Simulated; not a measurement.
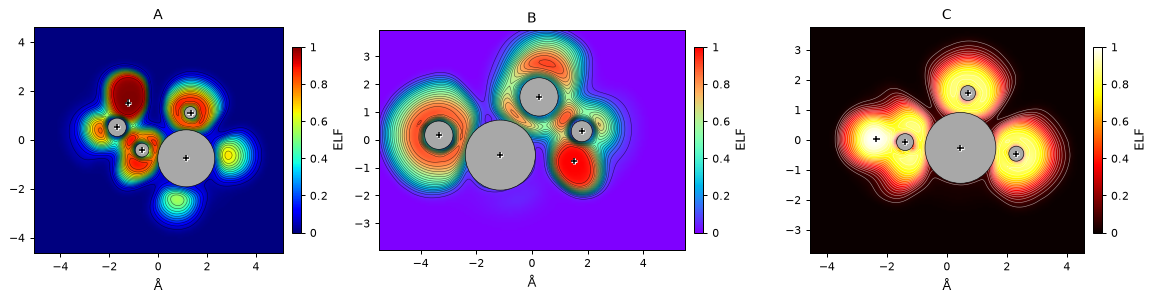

The electron localisation function of 3 systems, each on a plane through atoms (crosses mark nuclei in the plane; grey discs cover the cores).

The calculation used isolated molecule in a Gaussian basis; Kohn-Sham density functional theory, functional PBE0.

System 1: CH₃F₃OSW (SMILES C[O][W]([F])([F])([F])=[S]), the plane of atoms F2, W7 and O5. Geometry: PBE0-D4/def2-SVP; core potentials replace the inner electrons of W.

```yaml
atoms:
  - { symbol: C, position_ang: [0.4578, -1.7858, 0.3082] }
  - { symbol: F, position_ang: [-1.1740, 0.1970, -1.3738] }
  - { symbol: F, position_ang: [-1.5809, 2.3877, -0.2958] }
  - { symbol: F, position_ang: [0.1366, 1.9114, 1.5110] }
  - { symbol: O, position_ang: [0.5684, -0.3960, 0.3269] }
  - { symbol: S, position_ang: [1.3666, 2.0943, -1.4044] }
  - { symbol: W, position_ang: [-0.1287, 1.2229, -0.1992] }
  - { symbol: H, position_ang: [1.4238, -2.2201, 0.0076] }
  - { symbol: H, position_ang: [0.1890, -2.1559, 1.3095] }
  - { symbol: H, position_ang: [-0.3188, -2.0827, -0.4165] }
```

System 2: CH₃Cl₃SeZr, the plane of atoms C1, Zr6 and Se5. Geometry: PBE0-D4/def2-SVP; core potentials replace the inner electrons of Zr.

```xyz
9

C    -0.4456   -2.7983    0.8686
Cl    0.4015    1.4725   -1.8639
Cl    2.5965   -0.6633    0.4842
Cl   -0.6909    0.8170    1.7780
Se   -0.8175   -2.0618   -0.9232
Zr    0.4185   -0.0358   -0.0974
H    -1.4036   -3.0116    1.3579
H     0.1215   -2.1113    1.5222
H     0.1493   -3.7118    0.7482
```

System 3: F₄HNbO (SMILES [OH][Nb]([F])([F])([F])[F]), the plane of atoms F2, Nb5 and O6. Geometry: PBE0-D4/def2-SVP; core potentials replace the inner electrons of Nb.

```yaml
atoms:
  - { symbol: F, position_ang: [1.7722, 0.4952, -0.6703] }
  - { symbol: F, position_ang: [-1.3200, -0.1670, -1.1030] }
  - { symbol: F, position_ang: [-0.2122, 2.1459, -0.7873] }
  - { symbol: F, position_ang: [-0.3449, 1.1971, 1.6126] }
  - { symbol: Nb, position_ang: [0.0441, 0.4536, -0.0291] }
  - { symbol: O, position_ang: [0.2983, -1.2240, 0.7222] }
  - { symbol: H, position_ang: [0.4298, -2.0913, 1.1101] }
```

**Match each panel to its system.**

Panel A is system 1, CH₃F₃OSW: the plane holds C, F, O, W and H. C–O (1.39 Å): the ELF peaks at about 0.90 between the atoms: a polar covalent bond. Panel B is system 2, CH₃Cl₃SeZr: the plane holds C, Cl, Se, Zr and H. C–Se (1.97 Å): the ELF peaks at about 0.90 between the atoms: a covalent bond. Panel C is system 3, F₄HNbO: the plane holds F, Nb, O and H. Nb–F (1.84 Å): the ELF peaks at about 0.80 in the valence shell of F, 0.5 Å from its nucleus, and drops to about 0.25 between the two atoms.

Cost: 3 timed runs behind this (inputs of 7 to 10 atoms) took 12 to 16 s of wall time each, on 2 threads of Arm Neoverse V1. Launch command of the longest: `dft run input.yaml --threads 2 --pin off --max-ram 6090MiB --events-out events.jsonl --progress --plain --runs-dir runs`. The hosts were shared, so the times are rough. The program was a development build.
